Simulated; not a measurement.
## Mg4Au: geometry relaxation (part 1 of 2)

The run: geometry relaxation of Mg4Au (Cmmm, 5 atoms in the cell). Method and program: DFT PBE, scalar-relativistic, plane waves, PAW, no spin polarisation.

The structure was made by a generator, so it may or may not be a known phase. Figures and captions count atoms from 1; the log counts them from 0 in places.

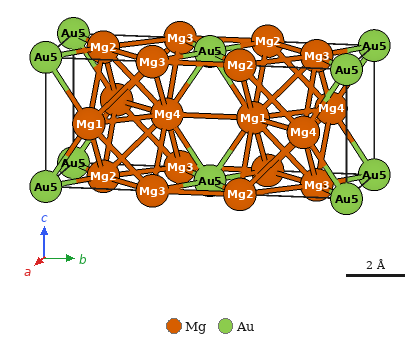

Fig. 1: The structure as given in the input (ball-and-stick view of the cell 2 times as large as that of the calculation, set on its symmetry axes, seen slightly off an axis; atoms are numbered from 1 in the order of the input). Near neighbours in the crystal (not all of them lie inside the picture): Mg has 2 Au at 2.77 Å and 9 Mg at 3.08 to 3.24 Å; Au has 8 Mg at 2.77 Å.

Input file
```yaml
crystal:
  lattice:
    - [2.2878739219, -5.3815575419, 0.0]
    - [2.2878739219, 5.3815575419, 0.0]
    - [0.0, 0.0, 4.5999000026]
  atoms:
    - { symbol: Mg, position: [0.856702403, 0.143297597, 0.5] }
    - { symbol: Mg, position: [0.3545971501, 0.6454028499, 0.0] }
    - { symbol: Mg, position: [0.6454028499, 0.3545971501, 0.0] }
    - { symbol: Mg, position: [0.143297597, 0.856702403, 0.5] }
    - { symbol: Au, position: [0.0, 0.0, 0.0] }
basis:
  ecutwfc: 420
kpoints:
  mp_grid: { grid: [10, 10, 8] }
hamiltonian:
  xc: pbe
scf:
  occupations: { method: fermi_dirac, width: 0.15 }
output:
  forces: true
  stress: true
  eigenvalues: true
  write_density: true
  write_potential: true
  elf: true
  volumetric_format: npy
relax:
  adjacent_minimum: "off"
  f_tol: 0.001
  max_steps: 60
  cell: { stress_tol: 0.01 }
```

Machine: 1 thread of Arm Neoverse V2, 240 GiB of memory available, shared host.

Launch command:
```bash
dft run input.yaml --threads 1 --pin off --max-ram 3072MiB --backend cpu --events-out ev --progress --plain --runs-dir out
```

Output
```
band count auto-derived: 37 (N_el = 59.0; filled up to band 30; 36 by the electrons, moments and atoms)
Engine: dft, aarch64-unknown-linux-gnu
Pseudopotentials: kind: paw
Pseudopotential: Mg, paw, valence charge 10, recommended cutoff 420 eV (normal), Mg.paw
Pseudopotential: Au, paw, valence charge 19, recommended cutoff 420 eV (normal), Au.paw
Functional definition: PBE
  parameter kappa = 0.804
  parameter beta = 0.06672455060314922
  exchange = pbe_x(kappa = kappa, mu = beta*pi^2/3)
  correlation = pbe_c(beta = beta)
Crystal: 5 atoms, lattice volume = 113.271 Å³
Basis set: ecut = 420 eV, 2221 PW (Γ), exchange–correlation on 80×80×64 points (8 copies of the dense FFT grid, shifted against one another)
Bands: 37, of which v1, the nominal top of the filled ones, is band 30 counted from 1 (29 counted from 0)
Symmetry: 8 space group operations
Space group: Cmmm (ITA 65), of the structure as read, at distance tolerance 4.8e-5 Å
k-points: 155 of 800
Non-local potential: Mg, projectors of the file, l = 0: 3, l = 1: 2, l = 2: 1
Non-local potential: Au, projectors of the file, l = 0: 3, l = 1: 2, l = 2: 2, l = 3: 1
PAW form: soft (Blöchl's): semilocal exchange-correlation on the pseudo side does not see the compensation charge
PAW one-centre angular grid: Mg, 110 points (default); XC on 64 Gauss nodes
PAW one-centre angular grid: Au, 590 points (default); XC on 64 Gauss nodes
Initial density: superposition of atomic densities (neutral atoms: chi_scale 0, normalization atom), corrected by the library's trained network
Initial wavefunctions: pseudopotential atomic-orbital guess
Functional: x = pbe(κ = 0.804, μ = 0.2195149727645171), c = pbe(β = 0.06672455060314922)
SCF iter   1: F=—  HF=-20845.909146 eV  |F-HF|=—  |Δ(HF+E_count)|=         —  Δρ=1.36e-3  dr2=5.17e-3  ethr=1.77e-3  ⟨swp⟩=8.0  Hψ=23606  notcnv=0
preconditioner: auto → Kerker (q_TF=auto, 2.447 Å⁻¹)  [metal: Δε(μ)=0.004 eV  Ē_g=7.466 eV  σ=0.150 eV  W_gap=0.01  n_scr=26 (ndim 8)  ℏωp=15.2 eV  f_vac=0.007  D(μ)=2.15/eV (n_scr^D=12)]
SCF iter   2: F=—  HF=-20845.909580 eV  |F-HF|=—  |Δ(HF+E_count)|=   4.34e-4  Δρ=9.19e-4  dr2=2.67e-3  ethr=8.76e-6  ⟨swp⟩=2.0  Hψ=8006  notcnv=0
SCF iter   3: F=—  HF=-20845.908861 eV  |F-HF|=—  |Δ(HF+E_count)|=   7.18e-4  Δρ=2.06e-4  dr2=1.51e-4  ethr=4.53e-6  ⟨swp⟩=2.0  Hψ=6705  notcnv=0
SCF iter   4: F=—  HF=-20845.908827 eV  |F-HF|=—  |Δ(HF+E_count)|=   3.42e-5  Δρ=8.27e-5  dr2=1.90e-5  ethr=2.56e-7  ⟨swp⟩=2.0  Hψ=6760  notcnv=0
SCF iter   5: F=—  HF=-20845.908857 eV  |F-HF|=—  |Δ(HF+E_count)|=   3.02e-5  Δρ=3.47e-5  dr2=3.21e-6  ethr=3.22e-8  ⟨swp⟩=2.0  Hψ=6583  notcnv=0
SCF iter   6: F=—  HF=-20845.908858 eV  |F-HF|=—  |Δ(HF+E_count)|=   1.50e-7  Δρ=1.61e-5  dr2=5.31e-7  ethr=5.44e-9  ⟨swp⟩=2.0  Hψ=7089  notcnv=0
SCF iter   7: F=-20845.908858 eV  HF=-20845.908858 eV  |F-HF|=2.44e-8  |Δ(HF+E_count)|=   1.91e-8  Δρ=6.56e-6  dr2=5.80e-8  ethr=1.69e-10  ⟨swp⟩=9.7  Hψ=37261  notcnv=0
SCF 1 converged in 7 iterations: F = -20845.908858 eV  dr2 = 5.80e-8
  greatest PAW one-centre occupation: 1.000 electrons in one spin orbital (limit 2), on the Au atom at site 4 (counted from 0), in its partial waves of l = 0
relax step   1: F+E_penalty+E_count = -20845.90885751 eV  Δ(F+E_penalty+E_count) = +0.000e0 eV  max|allowed force component| = 1.442e-2 eV/Å  Δτ_max = 0.0000 Å  P = +0.061 GPa  Ω = 113.271 Å³  (7 SCF iters, dr2 threshold 1.00e-7 eV, accepted)
Crystal: 5 atoms, lattice volume = 113.412 Å³
Basis set: ecut = 420 eV, 2229 PW (Γ), exchange–correlation on 80×80×64 points (8 copies of the dense FFT grid, shifted against one another)
Initial density: handed on by an earlier stage of this run
Initial wavefunctions: those handed on with the density
iter 1 solved again at ethr=1.54e-7 eV; its pass at ethr=3.10e-3 eV (dr2=9.07e-5 eV) is discarded
SCF iter   1: F=—  HF=-20845.908944 eV  |F-HF|=—  |Δ(HF+E_count)|=         —  Δρ=2.78e-4  dr2=9.58e-5  ethr=1.54e-7  ⟨swp⟩=3.0  Hψ=26644  notcnv=0
preconditioner: auto → Kerker (q_TF=auto, 2.447 Å⁻¹)  [metal: Δε(μ)=0.005 eV  Ē_g=7.482 eV  σ=0.150 eV  W_gap=0.01  n_scr=26 (ndim 8)  ℏωp=15.2 eV  f_vac=0.006  D(μ)=2.16/eV (n_scr^D=12)]
SCF iter   2: F=—  HF=-20845.908969 eV  |F-HF|=—  |Δ(HF+E_count)|=   2.46e-5  Δρ=1.37e-4  dr2=2.02e-5  ethr=1.54e-7  ⟨swp⟩=2.0  Hψ=6559  notcnv=0
SCF iter   3: F=—  HF=-20845.908949 eV  |F-HF|=—  |Δ(HF+E_count)|=   1.95e-5  Δρ=3.85e-5  dr2=2.51e-6  ethr=3.42e-8  ⟨swp⟩=2.5  Hψ=9187  notcnv=0
SCF iter   4: F=—  HF=-20845.908949 eV  |F-HF|=—  |Δ(HF+E_count)|=   6.25e-7  Δρ=9.34e-6  dr2=1.50e-7  ethr=4.26e-9  ⟨swp⟩=2.0  Hψ=7831  notcnv=0
SCF iter   5: F=-20845.908949 eV  HF=-20845.908949 eV  |F-HF|=4.71e-9  |Δ(HF+E_count)|=   3.27e-8  Δρ=2.59e-6  dr2=1.10e-8  ethr=4.77e-11  ⟨swp⟩=8.4  Hψ=29914  notcnv=0
SCF 2 converged in 5 iterations: F = -20845.908949 eV  dr2 = 1.10e-8
relax step   2: F+E_penalty+E_count = -20845.90894860 eV  Δ(F+E_penalty+E_count) = -9.109e-5 eV  max|allowed force component| = 3.310e-3 eV/Å  Δτ_max = 0.0035 Å  P = -0.005 GPa  Ω = 113.412 Å³  energy of the carried Pulay correction = -1.108e-5 eV  (5 SCF iters, dr2 threshold 2.81e-8 eV, accepted)
Crystal: 5 atoms, lattice volume = 113.409 Å³
iter 1 solved again at ethr=6.40e-9 eV; its pass at ethr=3.10e-3 eV (dr2=3.78e-6 eV) is discarded
SCF iter   1: F=—  HF=-20845.908924 eV  |F-HF|=—  |Δ(HF+E_count)|=         —  Δρ=4.29e-5  dr2=1.93e-6  ethr=6.40e-9  ⟨swp⟩=2.9  Hψ=26024  notcnv=0
preconditioner: auto → Kerker (q_TF=auto, 2.447 Å⁻¹)  [metal: Δε(μ)=0.008 eV  Ē_g=7.479 eV  σ=0.150 eV  W_gap=0.01  n_scr=26 (ndim 8)  ℏωp=15.2 eV  f_vac=0.006  D(μ)=2.16/eV (n_scr^D=12)]
SCF iter   2: F=—  HF=-20845.908958 eV  |F-HF|=—  |Δ(HF+E_count)|=   3.45e-5  Δρ=2.47e-5  dr2=7.77e-7  ethr=3.28e-9  ⟨swp⟩=1.8  Hψ=6304  notcnv=0
SCF iter   3: F=—  HF=-20845.908958 eV  |F-HF|=—  |Δ(HF+E_count)|=   1.83e-7  Δρ=3.38e-6  dr2=2.19e-8  ethr=1.32e-9  ⟨swp⟩=2.0  Hψ=7836  notcnv=0
SCF iter   4: F=—  HF=-20845.908958 eV  |F-HF|=—  |Δ(HF+E_count)|=   5.22e-9  Δρ=1.39e-6  dr2=4.78e-9  ethr=3.71e-11  ⟨swp⟩=2.0  Hψ=9481  notcnv=0
SCF iter   5: F=-20845.908958 eV  HF=-20845.908958 eV  |F-HF|=5.82e-11  |Δ(HF+E_count)|=  8.29e-10  Δρ=3.73e-7  dr2=2.51e-10  ethr=3.11e-12  ⟨swp⟩=6.9  Hψ=26473  notcnv=0
SCF 3 converged in 5 iterations: F = -20845.908958 eV  dr2 = 2.51e-10
relax step   3: F+E_penalty+E_count = -20845.90895806 eV  Δ(F+E_penalty+E_count) = -9.463e-6 eV  max|allowed force component| = 8.278e-4 eV/Å  Δτ_max = 0.0005 Å  P = -0.004 GPa  Ω = 113.409 Å³  energy of the carried Pulay correction = -1.090e-5 eV  (5 SCF iters, dr2 threshold 1.83e-9 eV, accepted)
Crystal: 5 atoms, lattice volume = 113.394 Å³
iter 1 solved again at ethr=5.87e-9 eV; its pass at ethr=3.10e-3 eV (dr2=3.47e-6 eV) is discarded
SCF iter   1: F=—  HF=-20845.908929 eV  |F-HF|=—  |Δ(HF+E_count)|=         —  Δρ=3.99e-5  dr2=1.86e-6  ethr=5.87e-9  ⟨swp⟩=2.9  Hψ=25839  notcnv=0
preconditioner: auto → Kerker (q_TF=auto, 2.447 Å⁻¹)  [metal: Δε(μ)=0.010 eV  Ē_g=7.479 eV  σ=0.150 eV  W_gap=0.02  n_scr=26 (ndim 8)  ℏωp=15.2 eV  f_vac=0.006  D(μ)=2.16/eV (n_scr^D=12)]
SCF iter   2: F=—  HF=-20845.908963 eV  |F-HF|=—  |Δ(HF+E_count)|=   3.45e-5  Δρ=2.13e-5  dr2=4.45e-7  ethr=3.16e-9  ⟨swp⟩=2.0  Hψ=6946  notcnv=0
SCF iter   3: F=—  HF=-20845.908963 eV  |F-HF|=—  |Δ(HF+E_count)|=   9.53e-8  Δρ=5.19e-6  dr2=3.72e-8  ethr=7.54e-10  ⟨swp⟩=2.2  Hψ=7634  notcnv=0
SCF iter   4: F=—  HF=-20845.908963 eV  |F-HF|=—  |Δ(HF+E_count)|=   5.21e-9  Δρ=1.40e-6  dr2=3.12e-9  ethr=6.31e-11  ⟨swp⟩=2.0  Hψ=7138  notcnv=0
SCF iter   5: F=-20845.908963 eV  HF=-20845.908963 eV  |F-HF|=1.75e-10  |Δ(HF+E_count)|=  2.80e-10  Δρ=4.43e-7  dr2=3.76e-10  ethr=1.13e-12  ⟨swp⟩=6.6  Hψ=26600  notcnv=0
SCF 4 converged in 5 iterations: F = -20845.908963 eV  dr2 = 3.76e-10
relax step   4: F+E_penalty+E_count = -20845.90896298 eV  Δ(F+E_penalty+E_count) = -4.916e-6 eV  max|allowed force component| = 4.273e-4 eV/Å  Δτ_max = 0.0004 Å  P = +0.000 GPa  Ω = 113.394 Å³  energy of the carried Pulay correction = -9.660e-6 eV  (5 SCF iters, dr2 threshold 6.69e-10 eV, accepted)
Initial wavefunctions: pseudopotential atomic-orbital guess (no wavefunctions were taken with the density)
iter 1 solved again at ethr=2.55e-8 eV; its pass at ethr=3.10e-3 eV (dr2=1.50e-5 eV) is discarded
SCF iter   1: F=—  HF=-20845.908911 eV  |F-HF|=—  |Δ(HF+E_count)|=         —  Δρ=5.33e-5  dr2=6.79e-8  ethr=2.55e-8  ⟨swp⟩=4.0  Hψ=37992  notcnv=0
preconditioner: auto → Kerker (q_TF=auto, 2.447 Å⁻¹)  [metal: Δε(μ)=0.010 eV  Ē_g=7.480 eV  σ=0.150 eV  W_gap=0.02  n_scr=26 (ndim 8)  ℏωp=15.2 eV  f_vac=0.006  D(μ)=2.16/eV (n_scr^D=12)]
SCF iter   2: F=—  HF=-20845.908966 eV  |F-HF|=—  |Δ(HF+E_count)|=   5.49e-5  Δρ=2.70e-5  dr2=1.75e-8  ethr=1.15e-10  ⟨swp⟩=2.0  Hψ=10345  notcnv=0
SCF iter   3: F=—  HF=-20845.908973 eV  |F-HF|=—  |Δ(HF+E_count)|=   7.01e-6  Δρ=6.16e-7  dr2=1.29e-10  ethr=2.96e-11  ⟨swp⟩=2.0  Hψ=6735  notcnv=0
SCF iter   4: F=—  HF=-20845.908973 eV  |F-HF|=—  |Δ(HF+E_count)|=   1.91e-9  Δρ=1.63e-7  dr2=3.75e-11  ethr=1.00e-12  ⟨swp⟩=1.4  Hψ=7265  notcnv=0
SCF iter   5: F=—  HF=-20845.908973 eV  |F-HF|=—  |Δ(HF+E_count)|=  1.82e-11  Δρ=4.81e-8  dr2=9.64e-12  ethr=1.00e-12  ⟨swp⟩=1.0  Hψ=5735  notcnv=0
SCF iter   6: F=-20845.908973 eV  HF=-20845.908973 eV  |F-HF|=7.28e-12  |Δ(HF+E_count)|=  7.28e-12  Δρ=3.39e-8  dr2=1.49e-12  ethr=1.00e-12  ⟨swp⟩=4.5  Hψ=23892  notcnv=0
SCF 5 converged in 6 iterations: F = -20845.908973 eV  dr2 = 1.49e-12
relax step   5: F+E_penalty+E_count = -20845.90897288 eV  Δ(F+E_penalty+E_count) = -9.906e-6 eV  max|allowed force component| = 4.249e-4 eV/Å  Δτ_max = 0.0000 Å  P = +0.000 GPa  Ω = 113.394 Å³  stress off target by 2.12e-3 GPa  SCF on the basis re-selected at this cell (its energy is not comparable with the rows above)  (6 SCF iters)
```

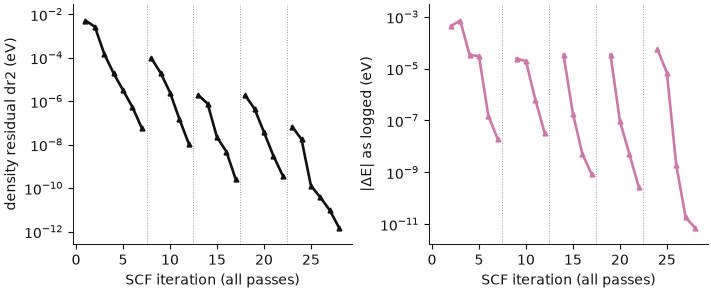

Fig. 2: Convergence of the self-consistent field: density residual dr2 and size of the energy change against the SCF iteration. The dotted lines part the SCF passes of the relaxation: geometry steps, rejected trials and re-solves on a re-selected basis. The 5 passes take 5 to 7 iterations each, 28 in all.

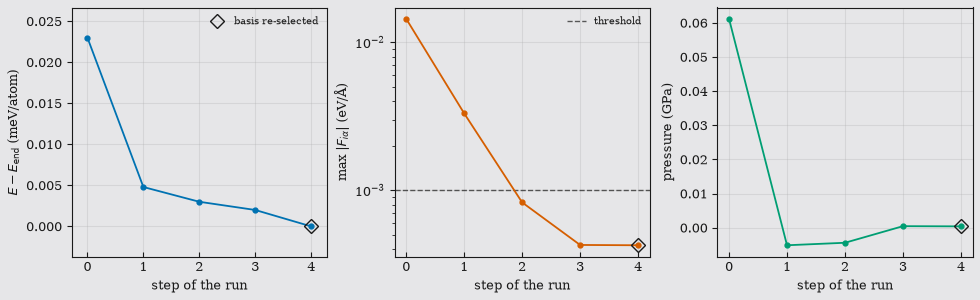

Fig. 3: Progress of the relaxation, step by step (the first geometry is step 0 here and step 1 in the log). No atom moves by more than 0.005 Å relative to the cell. The volume changes by +0.1 %, with a 4.576 → 4.581 Å (+0.1 %), b 10.763 → 10.749 Å (−0.1 %), c 4.600 → 4.605 Å (+0.1 %). Among the contacts that change: Mg2–Mg3 3.130 → 3.124 Å, Mg1–Mg4 3.242 → 3.238 Å. The space group stays Cmmm (No. 65). The energy falls by next to nothing (0.0 meV per atom) in 3 geometry steps. The largest force component goes from 0.014 to 0.00042 eV/Å. The pressure goes from 0.06 to 0.00 GPa. A last SCF at the same geometry on a re-selected plane-wave basis shifts the energy by next to nothing (0.0 meV per atom). (Atoms are counted from 1 in the order of the input.)

Run time: the PBE cell relaxation behind this (5 atoms in its input) needed 2.5 min of wall time on one thread of Arm Neoverse V2. The machine was shared, so the time is rough. The program was a development build.
